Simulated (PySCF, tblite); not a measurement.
# C8H9N: protonation, part 2 of 4

tblite 0.8.0 and PySCF 2.14.0. Atoms count from 0. Earlier steps stand in the parts before.

### Step 7. Infrared spectrum with GFN2-xTB

What the job is given:

```
{"job": {"kind": "ir", "xc": "GFN2-xTB", "basis": "xTB"}, "charge": 1, "multiplicity": 1}
C     -2.790387     0.191675    -0.120946
C     -1.953346     1.187339     0.574670
C     -0.612961     1.110024     0.606935
C      0.072785     0.032193    -0.048957
N      1.365348    -0.038353    -0.017990
C      2.587037     0.518950     0.423499
C      2.537941    -0.733335    -0.391998
C     -0.694529    -0.964824    -0.741342
C     -2.035127    -0.892621    -0.776444
H     -3.515917    -0.236888     0.584216
H     -2.463133     2.000646     1.069706
H     -0.017889     1.849352     1.121111
H      2.804948     0.453011     1.482595
H      2.905469     1.444504    -0.040909
H      2.721771    -1.686833     0.088317
H      2.820906    -0.698319    -1.437086
H     -0.160214    -1.766739    -1.227681
H     -2.606666    -1.644260    -1.300592
H     -3.426012     0.696327    -0.861568
```

The log of the run:

```text
mode    cm-1     km/mol
  1      81.8      5.50
  2     140.3      0.06
  3     151.0      0.10
  4     152.4      0.00
  5     299.0     10.09
  6     368.6      0.00
  7     385.3      0.15
  8     486.4      0.04
  9     533.7     19.19
 10     569.4      0.88
 11     687.5      0.24
 12     770.2     69.85
 13     784.4      0.50
 14     793.0      0.00
 15     884.1      5.08
 16     925.4     24.36
 17     928.3      0.00
 18     934.4      0.95
 19     951.4     29.84
 20     973.5      0.00
 21     990.5      0.54
 22    1036.1     10.43
 23    1066.2      0.04
 24    1077.0      0.22
 25    1079.9      6.50
 26    1092.9      1.07
 27    1097.2      3.88
 28    1101.1      0.01
 29    1145.1      0.26
 30    1180.3     35.63
 31    1240.1     10.75
 32    1257.6      2.95
 33    1325.5      3.35
 34    1330.7    228.24
 35    1362.3      2.25
 36    1398.8     31.75
 37    1411.6      8.22
 38    1444.2     35.39
 39    1591.8     14.42
 40    1641.5    380.42
 41    1739.5    207.51
 42    2882.8      6.29
 43    2928.3      8.10
 44    3057.0      0.00
 45    3060.9      0.01
 46    3061.5      0.01
 47    3075.5      0.05
 48    3090.1      0.22
 49    3091.0      0.49
 50    3103.4      0.67
 51    3104.4      4.64
ZPE 411.904  H(298)-E 436.047  G(298)-E 327.740 kJ/mol  S 363.26 J/(mol K)
```

The strongest bands and the atoms that carry them (share of the mass-weighted mode):

| cm⁻¹ | km/mol | atoms |
| --- | --- | --- |
| 770 | 69.8 | C3 24 %, C0 13 % |
| 951 | 29.8 | C1 22 %, C8 22 %, C0 17 % |
| 1180 | 35.6 | H11 26 %, H16 26 %, H10 17 %, H17 17 % |
| 1331 | 228.2 | H9 45 %, H18 45 % |
| 1399 | 31.8 | C3 35 %, C2 16 %, C7 16 % |
| 1444 | 35.4 | H14 17 %, H15 17 %, H12 17 %, H13 17 % |
| 1642 | 380.4 | C2 23 %, C7 22 %, C1 22 %, C8 22 % |
| 1740 | 207.5 | N4 56 %, C3 30 % |

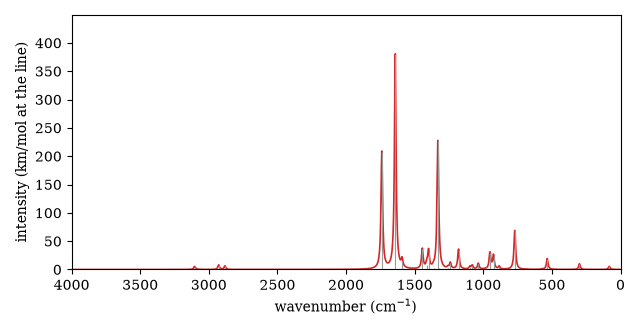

The infrared spectrum from these modes, unscaled. Lines are broadened to a width of 14 cm⁻¹ (Lorentzian).

### Step 8. Relaxing the molecule at PBE0-D3(BJ)/def2-SVP

This step treats C₈H₁₀N+, `C1=CC(=[N+]2CC2)C=CC1`.

The job, as its differences from that of step 7:

```diff
@@ -1,2 +1,2 @@
-{"job": {"kind": "ir", "xc": "GFN2-xTB", "basis": "xTB"}, "charge": 1, "multiplicity": 1}
+{"job": {"xc": "PBE0", "basis": "def2-SVP", "d3": "d3bj", "grid": 1, "kind": "geom"}, "charge": 1, "multiplicity": 1}
 C     -2.790387     0.191675    -0.120946
```

The log of the run:

```text
step   0  E = -364.64634751  max force = 0.009621
step   1  E = -364.64803881  max force = 0.002549
step   2  E = -364.64806024  max force = 0.000222
step   3  E = -364.64806018  max force = 0.000028
optimisation converged
```

Run time: 36 s. Hardware: 1 thread of Intel Xeon 6975P-C, shared host; peak memory 0.76 GiB.

Relaxation path:

| step | energy from step 0 (eV) | largest force component (eV/Å) |
| --- | --- | --- |
| 0 | 0.0000 | 0.4947 |
| 1 | -0.0460 | 0.1311 |
| 2 | -0.0466 | 0.0114 |
| 3 | -0.0466 | 0.0014 |

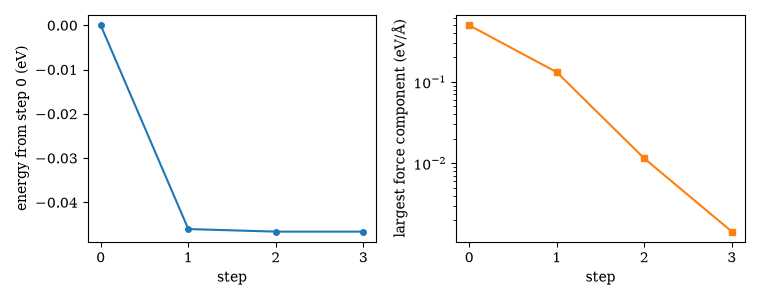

Energy and largest force along the relaxation.

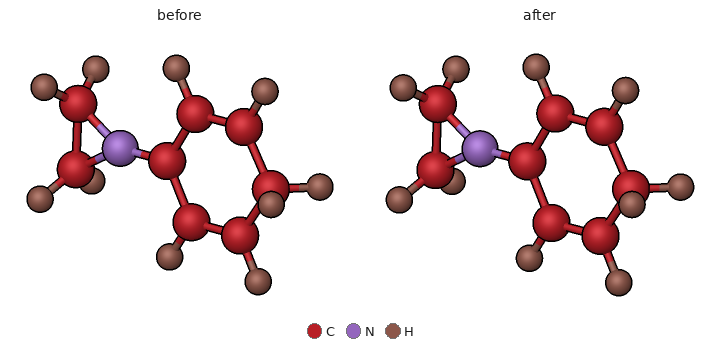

Before and after, at one scale.

Close pairs (by a distance rule), those that changed most:

| bond | before (Å) | after (Å) | change (Å) |
| --- | --- | --- | --- |
| C8–H17 | 1.080 | 1.094 | +0.014 |
| C1–H10 | 1.080 | 1.094 | +0.014 |
| C5–H12 | 1.083 | 1.096 | +0.013 |
| C6–H15 | 1.083 | 1.096 | +0.013 |
| C6–H14 | 1.083 | 1.096 | +0.013 |
| C5–H13 | 1.083 | 1.096 | +0.013 |
| C5–C6 | 1.495 | 1.507 | +0.012 |
| C7–H16 | 1.079 | 1.092 | +0.012 |

The final coordinates are the input of the step that follows.

| at the end point | value |
| --- | --- |
| point group (found at 0.08 Å tolerance) | C2v |
| rotational constants (GHz, main isotopes) | 4.227, 1.105, 0.891 |

### Step 9. Single point (C8H10N+, C1=CC(=[N+]2CC2)C=CC1): wB97X-D3(BJ)/def2-TZVP

Geometry: PBE0-D3(BJ)/def2-SVP.

What the job is given:

```
{"job": {"kind": "sp", "xc": "wB97X", "basis": "def2-TZVP", "d3": "d3bj", "grid": 2}, "charge": 1, "multiplicity": 1}
C     -2.786712     0.190181    -0.111929
C     -1.954334     1.192043     0.585855
C     -0.607241     1.121864     0.616045
C      0.068069     0.034572    -0.051876
N      1.367557    -0.035061    -0.026572
C      2.594034     0.524925     0.417677
C      2.541769    -0.737605    -0.404387
C     -0.692950    -0.975489    -0.748517
C     -2.039812    -0.899083    -0.774490
H     -3.525548    -0.239511     0.595382
H     -2.464785     2.016264     1.092321
H     -0.007513     1.871043     1.136280
H      2.809745     0.446841     1.489514
H      2.912750     1.455417    -0.066036
H      2.720901    -1.697797     0.093025
H      2.823863    -0.688943    -1.462422
H     -0.156926    -1.787109    -1.244058
H     -2.615108    -1.664930    -1.302630
H     -3.439713     0.697874    -0.851425
```

The log of the run:

```text
coarse grid: 15952 points
cycle   1  E = -365.6012987293  dE =  2.426e+00  |g| = 4.027e-01  |ddm| = 3.450e+00
cycle   2  E = -365.6342688175  dE = -3.297e-02  |g| = 2.919e-01  |ddm| = 7.874e-01
cycle   3  E = -365.6526074251  dE = -1.834e-02  |g| = 9.318e-02  |ddm| = 2.291e-01
cycle   4  E = -365.6544308190  dE = -1.823e-03  |g| = 3.847e-02  |ddm| = 1.179e-01
cycle   5  E = -365.6547509035  dE = -3.201e-04  |g| = 4.450e-03  |ddm| = 4.225e-02
cycle   6  E = -365.6547603725  dE = -9.469e-06  |g| = 2.372e-03  |ddm| = 9.681e-03
final grid: 154376 points
cycle   7  E = -365.6250926907  dE = -6.783e-05  |g| = 3.645e-03  |ddm| = 6.135e-02
cycle   8  E = -365.6250945915  dE = -1.901e-06  |g| = 2.732e-03  |ddm| = 6.209e-03
cycle   9  E = -365.6250960977  dE = -1.506e-06  |g| = 4.788e-04  |ddm| = 1.718e-03
cycle  10  E = -365.6250961603  dE = -6.255e-08  |g| = 2.902e-04  |ddm| = 6.264e-04
cycle  11  E = -365.6250961817  dE = -2.144e-08  |g| = 5.593e-05  |ddm| = 2.339e-04
cycle  12  E = -365.6250961834  dE = -1.698e-09  |g| = 2.894e-05  |ddm| = 9.549e-05
converged SCF energy = -365.6250961834
```

Run time: 26 s. Hardware: 1 thread of Intel Xeon 6975P-C, shared host; peak memory 1.6 GiB.

### Step 10. Single point (C8H9N): wB97X-D3(BJ)/def2-TZVP in diethylether

Geometry: PBE0-D3(BJ)/def2-SVP.

What the job is given:

```
{"job": {"kind": "sp", "xc": "wB97X", "basis": "def2-TZVP", "d3": "d3bj", "grid": 2, "solvent": "diethylether"}, "charge": 0, "multiplicity": 1}
C     -2.673830     0.194808    -0.136663
C     -1.943088     1.106276     0.625566
C     -0.580603     0.920182     0.840023
C      0.075632    -0.190839     0.291082
N      1.427701    -0.414033     0.553636
C      2.436722     0.580381     0.324429
C      2.386686    -0.671499    -0.482381
C     -0.659969    -1.105375    -0.476258
C     -2.022097    -0.909953    -0.684647
H     -3.742540     0.344777    -0.303220
H     -2.439755     1.977594     1.059879
H     -0.011494     1.632209     1.442200
H      3.186013     0.707108     1.113075
H      2.133447     1.506757    -0.180410
H      3.098610    -1.483136    -0.298342
H      2.050733    -0.576172    -1.523104
H     -0.152943    -1.974774    -0.901188
H     -2.581081    -1.632018    -1.285180
```

The log of the run:

```text
final grid: 149008 points
cycle   1  E = -365.2822949777  dE = -3.805e-04  |g| = 1.430e-02  |ddm| = 1.841e-01
cycle   2  E = -365.2823350141  dE = -4.004e-05  |g| = 1.100e-02  |ddm| = 9.511e-02
cycle   3  E = -365.2823619193  dE = -2.691e-05  |g| = 2.013e-03  |ddm| = 1.110e-02
cycle   4  E = -365.2823634776  dE = -1.558e-06  |g| = 1.110e-03  |ddm| = 2.027e-02
cycle   5  E = -365.2823639187  dE = -4.411e-07  |g| = 1.830e-04  |ddm| = 1.007e-02
cycle   6  E = -365.2823639335  dE = -1.489e-08  |g| = 5.824e-05  |ddm| = 2.306e-03
cycle   7  E = -365.2823639353  dE = -1.721e-09  |g| = 2.083e-05  |ddm| = 7.306e-04
converged SCF energy = -365.2823639353
```

Wall time 21 s (1 thread of Intel Xeon 6975P-C, shared host); peak memory 1.8 GiB.

### Step 11. Single point (C₈H₁₀N+, C1=CC(=[N+]2CC2)C=CC1): wB97X-D3(BJ)/def2-TZVP in diethylether

Geometry: PBE0-D3(BJ)/def2-SVP.

What the job is given:

```
{"job": {"kind": "sp", "xc": "wB97X", "basis": "def2-TZVP", "d3": "d3bj", "grid": 2, "solvent": "diethylether"}, "charge": 1, "multiplicity": 1}
C     -2.786712     0.190181    -0.111929
C     -1.954334     1.192043     0.585855
C     -0.607241     1.121864     0.616045
C      0.068069     0.034572    -0.051876
N      1.367557    -0.035061    -0.026572
C      2.594034     0.524925     0.417677
C      2.541769    -0.737605    -0.404387
C     -0.692950    -0.975489    -0.748517
C     -2.039812    -0.899083    -0.774490
H     -3.525548    -0.239511     0.595382
H     -2.464785     2.016264     1.092321
H     -0.007513     1.871043     1.136280
H      2.809745     0.446841     1.489514
H      2.912750     1.455417    -0.066036
H      2.720901    -1.697797     0.093025
H      2.823863    -0.688943    -1.462422
H     -0.156926    -1.787109    -1.244058
H     -2.615108    -1.664930    -1.302630
H     -3.439713     0.697874    -0.851425
```

The log of the run:

```text
final grid: 154376 points
cycle   1  E = -365.6856047674  dE = -1.404e-04  |g| = 1.084e-02  |ddm| = 1.608e-01
cycle   2  E = -365.6856068527  dE = -2.085e-06  |g| = 1.154e-02  |ddm| = 3.799e-02
cycle   3  E = -365.6856354153  dE = -2.856e-05  |g| = 1.277e-03  |ddm| = 7.553e-03
cycle   4  E = -365.6856361263  dE = -7.110e-07  |g| = 5.503e-04  |ddm| = 5.708e-03
cycle   5  E = -365.6856362793  dE = -1.531e-07  |g| = 2.125e-04  |ddm| = 1.681e-03
cycle   6  E = -365.6856363070  dE = -2.762e-08  |g| = 8.854e-05  |ddm| = 3.928e-04
cycle   7  E = -365.6856363124  dE = -5.441e-09  |g| = 3.798e-05  |ddm| = 2.563e-04
converged SCF energy = -365.6856363124
```

Run time: 23 s. Hardware: 1 thread of Intel Xeon 6975P-C, shared host; peak memory 1.8 GiB.

### Step 12. Single point (C8H9N): wB97X-D3(BJ)/def2-TZVP in chloroform

Geometry: PBE0-D3(BJ)/def2-SVP.

What the job is given:

```
{"job": {"kind": "sp", "xc": "wB97X", "basis": "def2-TZVP", "d3": "d3bj", "grid": 2, "solvent": "chloroform"}, "charge": 0, "multiplicity": 1}
C     -2.673830     0.194808    -0.136663
C     -1.943088     1.106276     0.625566
C     -0.580603     0.920182     0.840023
C      0.075632    -0.190839     0.291082
N      1.427701    -0.414033     0.553636
C      2.436722     0.580381     0.324429
C      2.386686    -0.671499    -0.482381
C     -0.659969    -1.105375    -0.476258
C     -2.022097    -0.909953    -0.684647
H     -3.742540     0.344777    -0.303220
H     -2.439755     1.977594     1.059879
H     -0.011494     1.632209     1.442200
H      3.186013     0.707108     1.113075
H      2.133447     1.506757    -0.180410
H      3.098610    -1.483136    -0.298342
H      2.050733    -0.576172    -1.523104
H     -0.152943    -1.974774    -0.901188
H     -2.581081    -1.632018    -1.285180
```

The log of the run:

```text
final grid: 149008 points
cycle   1  E = -365.2825317184  dE = -4.181e-04  |g| = 1.489e-02  |ddm| = 1.926e-01
cycle   2  E = -365.2825760821  dE = -4.436e-05  |g| = 1.139e-02  |ddm| = 9.989e-02
cycle   3  E = -365.2826049814  dE = -2.890e-05  |g| = 2.114e-03  |ddm| = 1.169e-02
cycle   4  E = -365.2826067273  dE = -1.746e-06  |g| = 1.169e-03  |ddm| = 2.165e-02
cycle   5  E = -365.2826072159  dE = -4.885e-07  |g| = 1.903e-04  |ddm| = 1.059e-02
cycle   6  E = -365.2826072321  dE = -1.620e-08  |g| = 6.080e-05  |ddm| = 2.426e-03
cycle   7  E = -365.2826072339  dE = -1.881e-09  |g| = 2.174e-05  |ddm| = 7.681e-04
converged SCF energy = -365.2826072339
```

Run time: 22 s. Hardware: 1 thread of Intel Xeon 6975P-C, shared host; peak memory 1.8 GiB.

### Step 13. Single point (C8H10N+, C1=CC(=[N+]2CC2)C=CC1): wB97X-D3(BJ)/def2-TZVP in chloroform

Geometry: PBE0-D3(BJ)/def2-SVP.

What the job is given:

```
{"job": {"kind": "sp", "xc": "wB97X", "basis": "def2-TZVP", "d3": "d3bj", "grid": 2, "solvent": "chloroform"}, "charge": 1, "multiplicity": 1}
C     -2.786712     0.190181    -0.111929
C     -1.954334     1.192043     0.585855
C     -0.607241     1.121864     0.616045
C      0.068069     0.034572    -0.051876
N      1.367557    -0.035061    -0.026572
C      2.594034     0.524925     0.417677
C      2.541769    -0.737605    -0.404387
C     -0.692950    -0.975489    -0.748517
C     -2.039812    -0.899083    -0.774490
H     -3.525548    -0.239511     0.595382
H     -2.464785     2.016264     1.092321
H     -0.007513     1.871043     1.136280
H      2.809745     0.446841     1.489514
H      2.912750     1.455417    -0.066036
H      2.720901    -1.697797     0.093025
H      2.823863    -0.688943    -1.462422
H     -0.156926    -1.787109    -1.244058
H     -2.615108    -1.664930    -1.302630
H     -3.439713     0.697874    -0.851425
```

The log of the run:

```text
final grid: 154376 points
cycle   1  E = -365.6874706325  dE = -1.522e-04  |g| = 1.126e-02  |ddm| = 1.663e-01
cycle   2  E = -365.6874732186  dE = -2.586e-06  |g| = 1.194e-02  |ddm| = 3.951e-02
cycle   3  E = -365.6875037984  dE = -3.058e-05  |g| = 1.342e-03  |ddm| = 7.822e-03
cycle   4  E = -365.6875045922  dE = -7.938e-07  |g| = 5.793e-04  |ddm| = 5.972e-03
cycle   5  E = -365.6875047630  dE = -1.708e-07  |g| = 2.245e-04  |ddm| = 1.749e-03
cycle   6  E = -365.6875047943  dE = -3.124e-08  |g| = 9.400e-05  |ddm| = 4.154e-04
cycle   7  E = -365.6875048004  dE = -6.164e-09  |g| = 3.981e-05  |ddm| = 2.712e-04
converged SCF energy = -365.6875048004
```

Run time: 23 s. Hardware: 1 thread of Intel Xeon 6975P-C, shared host; peak memory 1.8 GiB.

### Step 14. Relaxing the molecule with GFN2-xTB

This step treats C8H10N+, `C1=CCC(=[N+]2CC2)C=C1`.

What the job is given:

```
{"job": {"kind": "relax", "xc": "GFN2-xTB", "basis": "xTB"}, "charge": 1, "multiplicity": 1}
C     -2.657600     0.188700    -0.141900
C     -1.953800     1.114900     0.602600
C     -0.563200     0.912600     0.843200
C      0.073100    -0.176200     0.270500
N      1.424500    -0.417900     0.565000
C      2.425700     0.578700     0.315700
C      2.387100    -0.665700    -0.493400
C     -0.648500    -1.096400    -0.471200
C     -2.013100    -0.916800    -0.685900
H     -3.751900     0.342100    -0.297900
H     -2.446700     1.973600     1.053000
H     -0.019900     1.625500     1.442100
H      3.174800     0.709500     1.129700
H      2.140900     1.504800    -0.189300
H      3.091100    -1.466200    -0.297800
H      2.044400    -0.574300    -1.502100
H     -0.151700    -1.968600    -0.898200
H     -2.584600    -1.643400    -1.288700
H     -0.337400     1.522300     0.007000
```

The log of the run:

```text
step      E/eV     max force
  0    -670.21634    4.781
  1    -670.71836    1.888
  2    -670.95091    1.490
  3    -671.15529    1.066
  4    -671.22010    0.892
  5    -671.28771    0.688
  6    -671.31864    0.614
  7    -671.35974    0.476
  8    -671.38756    0.459
  9    -671.41124    0.403
 10    -671.43755    0.461
 11    -671.47019    0.430
 12    -671.49973    0.424
 13    -671.52055    0.315
 14    -671.53591    0.284
 15    -671.54857    0.281
 16    -671.55938    0.257
 17    -671.57011    0.349
 18    -671.58115    0.362
 19    -671.59393    0.314
 20    -671.60937    0.419
 21    -671.62706    0.452
 22    -671.64377    0.357
 23    -671.66028    0.314
 24    -671.67281    0.219
 25    -671.68274    0.265
 26    -671.68877    0.147
 27    -671.69246    0.116
 28    -671.69516    0.147
 29    -671.69952    0.227
 30    -671.70431    0.244
 31    -671.70775    0.144
 32    -671.70959    0.091
 33    -671.71087    0.092
 34    -671.71230    0.119
 35    -671.71382    0.095
 36    -671.71474    0.084
 37    -671.71534    0.068
 38    -671.71579    0.049
 39    -671.71621    0.049
 40    -671.71657    0.043
 41    -671.71687    0.037
 42    -671.71716    0.036
 43    -671.71744    0.036
 44    -671.71770    0.030
 45    -671.71792    0.027
 46    -671.71811    0.028
 47    -671.71832    0.037
 48    -671.71857    0.046
 49    -671.71884    0.037
 50    -671.71912    0.034
 51    -671.71939    0.040
 52    -671.71969    0.041
 53    -671.72001    0.045
 54    -671.72034    0.045
 55    -671.72064    0.045
 56    -671.72090    0.036
 57    -671.72115    0.041
 58    -671.72140    0.036
 59    -671.72162    0.031
 60    -671.72180    0.030
 61    -671.72194    0.027
 62    -671.72209    0.023
 63    -671.72226    0.026
 64    -671.72240    0.023
 65    -671.72249    0.017
 66    -671.72256    0.015
 67    -671.72263    0.015
 68    -671.72270    0.015
 69    -671.72275    0.015
 70    -671.72277    0.014
 71    -671.72279    0.012
 72    -671.72283    0.015
 73    -671.72289    0.016
 74    -671.72295    0.018
 75    -671.72300    0.021
 76    -671.72307    0.021
 77    -671.72315    0.023
 78    -671.72327    0.023
 79    -671.72338    0.020
 80    -671.72347    0.021
 81    -671.72353    0.017
 82    -671.72358    0.019
 83    -671.72362    0.015
 84    -671.72365    0.012
 85    -671.72367    0.013
 86    -671.72371    0.014
 87    -671.72376    0.017
 88    -671.72381    0.015
 89    -671.72386    0.019
 90    -671.72390    0.019
 91    -671.72395    0.017
 92    -671.72400    0.021
 93    -671.72404    0.020
 94    -671.72408    0.015
 95    -671.72412    0.018
 96    -671.72418    0.021
 97    -671.72424    0.019
 98    -671.72428    0.010
 99    -671.72429    0.006
```

Step by step: (not every step is listed)

| step | energy from step 0 (eV) | largest force (eV/Å) |
| --- | --- | --- |
| 0 | 0.0000 | 4.7807 |
| 1 | -0.5020 | 1.8882 |
| 2 | -0.7346 | 1.4902 |
| 3 | -0.9390 | 1.0658 |
| 4 | -1.0038 | 0.8916 |
| 5 | -1.0714 | 0.6883 |
| 6 | -1.1023 | 0.6138 |
| 7 | -1.1434 | 0.4758 |
| 8 | -1.1712 | 0.4586 |
| 16 | -1.3430 | 0.2569 |
| 24 | -1.4565 | 0.2185 |
| 32 | -1.4933 | 0.0909 |
| 40 | -1.5002 | 0.0427 |
| 48 | -1.5022 | 0.0458 |
| 56 | -1.5046 | 0.0364 |
| 64 | -1.5061 | 0.0231 |
| 72 | -1.5065 | 0.0146 |
| 80 | -1.5071 | 0.0208 |
| 88 | -1.5075 | 0.0150 |
| 94 | -1.5077 | 0.0146 |
| 95 | -1.5078 | 0.0184 |
| 96 | -1.5078 | 0.0214 |
| 97 | -1.5079 | 0.0193 |
| 98 | -1.5079 | 0.0104 |
| 99 | -1.5080 | 0.0062 |

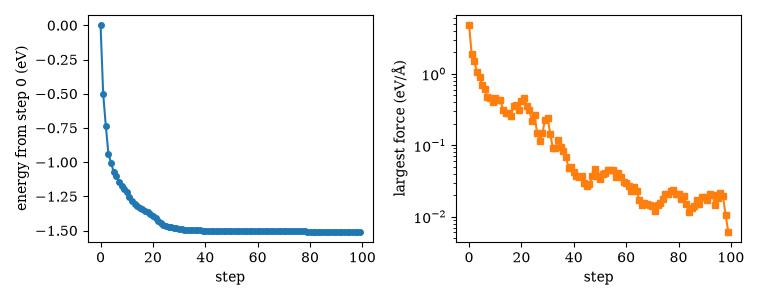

Energy and force, step by step.

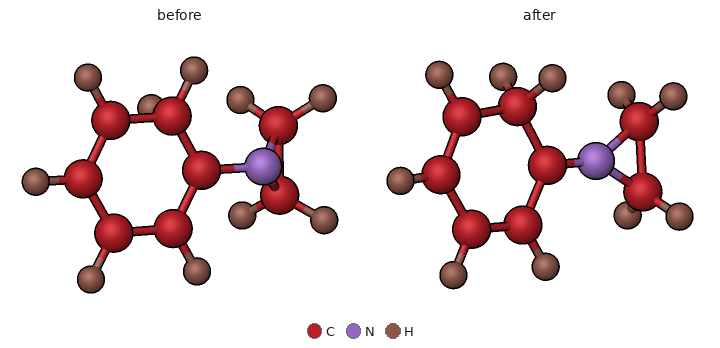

Before and after, at one scale.

Close pairs (by a distance rule), those that changed most:

| bond | before (Å) | after (Å) | change (Å) |
| --- | --- | --- | --- |
| C3–N4 | 1.404 | 1.295 | -0.109 |
| C2–C3 | 1.385 | 1.489 | +0.104 |
| C1–C2 | 1.426 | 1.483 | +0.058 |
| C2–H18 | 1.059 | 1.098 | +0.039 |
| C0–H9 | 1.116 | 1.078 | -0.038 |
| N4–C6 | 1.452 | 1.415 | -0.037 |
| C0–C1 | 1.381 | 1.344 | -0.037 |
| C0–C8 | 1.390 | 1.426 | +0.035 |

The final coordinates are the input of the step that follows.

(Part 2 of 4 ends here.)
